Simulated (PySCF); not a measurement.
**HS− (hydrosulfide) at 6 levels**

Aim: a comparison of 6 runs (UPBE0/SBKJC, r2SCAN/SBKJC, MP2/SBKJC, UMP2/SBKJC, CCSDT/SBKJC, CISD/SBKJC) of HS− (hydrosulfide). The job is set up through a Python script.

The results are computed with PySCF 2.14.0.

**1. The molecule**

HS−: 2 atoms, total charge -1, spin state singlet. As SMILES, `[SH-]`. The S1–H2 distance was set to 2.961 Å, away from the relaxed value.

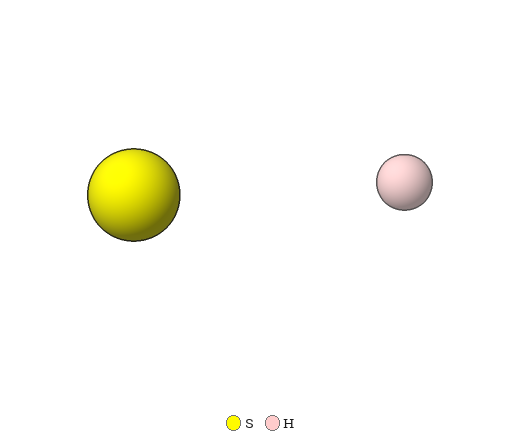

The structure, seen from a chosen angle (sulfur yellow, hydrogen pink).

**2. The energy at UPBE0/SBKJC (core potential) (run 1)**

The input, job.py:

```python
from pyscf import gto, dft

mol = gto.M(
    atom='S 1.953957 -0.638852 1.004688; H -0.574700 0.187900 -0.295500',
    ecp={'S': 'sbkjc'},
    verbose=3,
    charge=-1,
    spin=0,
    basis='sbkjc',
    max_memory=1860,
)

ks = dft.UKS(mol, xc='pbe0')
ks.grids.level = 5
ks.conv_tol = 1e-10
ks.kernel()
if not ks.converged:
    ks = ks.newton().run(ks.mo_coeff, ks.mo_occ)
for _ in range(3):
    mo, _, stable, _ = ks.stability(return_status=True)
    if stable:
        break
    ks.kernel(ks.make_rdm1(mo, ks.mo_occ))

etot = ks.e_tot
print('E(%s) = %.9f' % ('PBE0', etot))
```

The run is started by

```
$ OMP_NUM_THREADS=1 python job.py
```

Output:

```text
converged SCF energy = -10.5994919954256  <S^2> = 3.6795367e-10  2S+1 = 1
<class 'pyscf.dft.uks.UKS'> wavefunction has an internal instability
converged SCF energy = -10.6264984545834  <S^2> = 0.85832541  2S+1 = 2.1055407
<class 'pyscf.dft.uks.UKS'> wavefunction is stable in the internal stability analysis
E(PBE0) = -10.626498455
```

Wall time 3.9 s (1 thread of Arm Neoverse V1, shared host); peak memory 0.24 GiB.

**3. The energy at r2SCAN/SBKJC (core potential) (run 2)**

The input, input.xyz:

```xyz
2
HS
S      1.953957    -0.638852     1.004688
H     -0.574700     0.187900    -0.295500
```

The input, calc.py:

```python
from pyscf import gto, dft

mol = gto.M(
    atom='input.xyz',
    verbose=4,
    basis='sbkjc',
    ecp={'S': 'sbkjc'},
    charge=-1,
    max_memory=1860,
)

mf = dft.RKS(mol, xc='r2scan')
mf.conv_tol = 1e-10
mf.grids.level = 5
mf.kernel()
if not mf.converged:
    mf = mf.newton().run(mf.mo_coeff, mf.mo_occ)

energy = mf.e_tot
print('Final energy', energy)
```

The run is started by

```
$ OMP_NUM_THREADS=1 python calc.py
```

Output:

```text
PySCF version 2.14.0

[INPUT] num. atoms = 2
[INPUT] num. electrons = 8
[INPUT] charge = -1
[INPUT] spin (= nelec alpha-beta = 2S) = 0
[INPUT] symmetry False subgroup None
[INPUT] Mole.unit = angstrom
[INPUT] Symbol           X                Y                Z      unit          X                Y                Z       unit  Magmom
[INPUT]  1 S      1.953957000000  -0.638852000000   1.004688000000 AA    3.692443589177  -1.207255314131   1.898585160637 Bohr   0.0
[INPUT]  2 H     -0.574700000000   0.187900000000  -0.295500000000 AA   -1.086025603788   0.355079538806  -0.558414069809 Bohr   0.0

nuclear repulsion = 1.07225799041938
number of shells = 6
number of NR pGTOs = 19
number of NR cGTOs = 10
basis = sbkjc
ecp = {'S': 'sbkjc'}

[... 43 lines left out ...]
WARN: HOMO 0.0367157506557475 == LUMO 0.0367158398797492
[... 5 lines left out ...]
WARN: HOMO 0.0342809838509617 == LUMO 0.0347513952509405
[... 26 lines left out ...]
converged SCF energy = -10.6122036977922
Final energy -10.612203697792184
```

It took 1.8 s on 1 thread of Arm Neoverse V1, shared host; peak memory 0.15 GiB.

Runs 3 to 5 aren't shown in full; the table further down has their settings and results.

**4. A single-point energy at CISD/SBKJC (core potential) (run 6)**

The input, job.py:

```python
from pyscf import gto, scf, ci

molecule = gto.M(
    atom='''
S      1.953957    -0.638852     1.004688
H     -0.574700     0.187900    -0.295500
''',
    basis='sbkjc',
    verbose=3,
    max_memory=1860,
    ecp={'S': 'sbkjc'},
    charge=-1,
    spin=0,
)

calc0 = scf.RHF(molecule)
calc0.conv_tol = 1e-10
calc0.kernel()
if not calc0.converged:
    calc0 = calc0.newton().run(calc0.mo_coeff, calc0.mo_occ)

cisd = ci.CISD(calc0)
cisd.kernel()
e_final = cisd.e_tot
print(f'total energy: {e_final:.8f} hartree')
```

The run is started by

```
$ OMP_NUM_THREADS=1 python job.py
```

Output:

```text
converged SCF energy = -10.3351117098254
E(RCISD) = -10.44602190453718  E_corr = -0.1109101947118079
total energy: -10.44602190 hartree
```

Run time: 0.68 s. Hardware: 1 thread of Arm Neoverse V1, shared host; peak memory 0.12 GiB.

**5. All runs side by side**

```
run                          level  follow instability  integration grid  frozen core orbitals  energy (Eh)  HOMO energy (eV)  LUMO energy (eV)  HOMO–LUMO gap (eV)  wall time
  1   UPBE0/SBKJC (core potential)                 yes                 5                     –   -10.626498              0.71              3.30                2.59      3.9 s
  2  r2SCAN/SBKJC (core potential)                   –                 5                     –   -10.612204              0.82              0.94                0.12      1.8 s
  3     MP2/SBKJC (core potential)                   –                 –                     0   -10.407131             -2.31              4.82                7.12     0.74 s
  4    UMP2/SBKJC (core potential)                 yes                 –                     0   -10.445535             -1.68              7.59                9.27     0.87 s
  5   CCSDT/SBKJC (core potential)                   –                 –                     0   -10.457749             -2.31              4.82                7.12     0.79 s
  6    CISD/SBKJC (core potential)                   –                 –                     0   -10.446022             -2.31              4.82                7.12     0.68 s
```

**6. Results**

| quantity | value |
| --- | --- |
| run 6: total energy | -10.44602 Eh |
| run 6: HOMO energy (Hartree–Fock orbitals) | -2.31 eV |
| run 6: LUMO energy (Hartree–Fock orbitals) | 4.82 eV |
| run 6: HOMO–LUMO gap (to an unbound level, set by the basis) | 7.12 eV |
| run 6: correlation energy | -110.9 mEh |

Totals of different functionals can't be ranked against each other. In runs 1, 2 the HOMO lies above zero, so the outermost electron may be held by the basis alone. In run 5 the T1 diagnostic is large, so a single reference may not serve. Spin contamination of the reference: run 4 ⟨S²⟩ = 0.96, run 1 ⟨S²⟩ = 0.86. Values this far off mean a mixture of spin states, so those rows aren't the state named. All runs together took 8.8 s, the longest 3.9 s.
